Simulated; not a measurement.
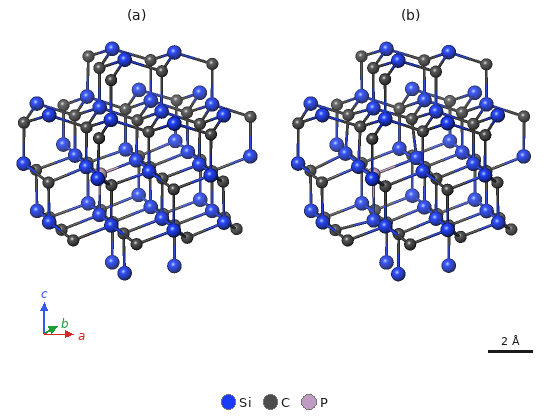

The structure of a defect cell of composition Si48C47P (cell charge −1) before (left) and after (right) a relaxation, at one scale.

The picture is a ball-and-stick view of the atoms within 5.8 Å of the atom that moves most (axes of the cell of the calculation (origin shifted)), seen slightly off an axis.

All numbers below come from DFT, PBEsol, PAW, plane waves. Settings: plane-wave cutoff 420 eV; k-point mesh 1 × 1 × 1; mesh shifted by (0.25, 0.25, 0.25); collinear spin; atoms relaxed in a fixed cell; force threshold 0.03 eV/Å; at most 80 steps.

### Describe what moved and what it gained.

The energy falls by 5.735 eV per cell of the calculation in 5 geometry steps. The largest force component goes from 10 to 0.011 eV/Å. A Si atom moves most: 0.32 Å roughly along [2 1 1]. By element the largest moves are Si 0.32 Å, C 0.09 Å, P 0.02 Å. The lattice vectors keep their values. Some distances before and after: Si–Si 3.072 → 3.547 Å, Si–Si 3.034 → 3.507 Å, Si–Si 3.054 → 3.522 Å, P–Si 1.815 → 2.157 Å. Among the angles between lasting bonds that change: Si–C–Si 112.5° → 101.5°, Si–C–Si 110.1° → 100.5°, C–Si–P 111.6° → 102.4°. The program noted that the starting moments weren't kept. Cost: 10 s on 1 × NVIDIA GB300 Max-Q with 8 threads of Arm Neoverse-V2, peak memory 2 GiB.

Limits of the set-up: the cell is charged, on a uniform background, and energies carry no finite-size correction.
